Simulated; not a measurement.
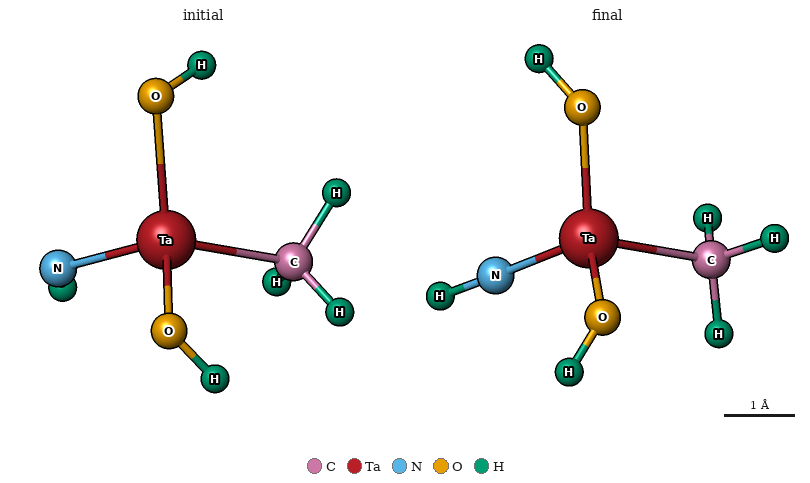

The structure of CH6NO2Ta (coarse preliminary run) before (left) and after (right) a relaxation, at one scale.

A ball-and-stick model, seen at a tilt.

The start comes from a force field.

The calculation used RKS PBE-D4/def2-SVP. (force threshold 0.03 eV/Å; at most 200 steps)

Question: Summarise the run.

Answer: The largest moves after the best rigid fit, 0.99 Å, are those of H atoms. Largest moves by element: H 0.99 Å, O 0.50 Å, N 0.48 Å, Ta 0.26 Å, C 0.20 Å. Near-neighbour distances that change, for instance: O–Ta 2.191 → 1.925 Å, O–Ta 2.146 → 1.925 Å, N–Ta 1.964 → 1.785 Å, C–H 1.172 → 1.113 Å. Among the angles between lasting bonds that change: Ta–N–H 124.1° → 177.5°, Ta–O–H 99.2° → 133.0°, Ta–O–H 102.7° → 132.8°. Among other motions, groups turn about O–Ta by about 95°, O–Ta by about 95°, C–Ta by about 60°. After 17 accepted moves (18 points after the start) the energy has fallen by 65.1 kcal/mol. Largest force component: 4.6 eV/Å at the start, 0.013 eV/Å at the end. The line search rejected the trial step at point 10 of the run, counted from 0. The run took 11 s on 4 threads of AMD EPYC 9R45 96-Core (shared host).
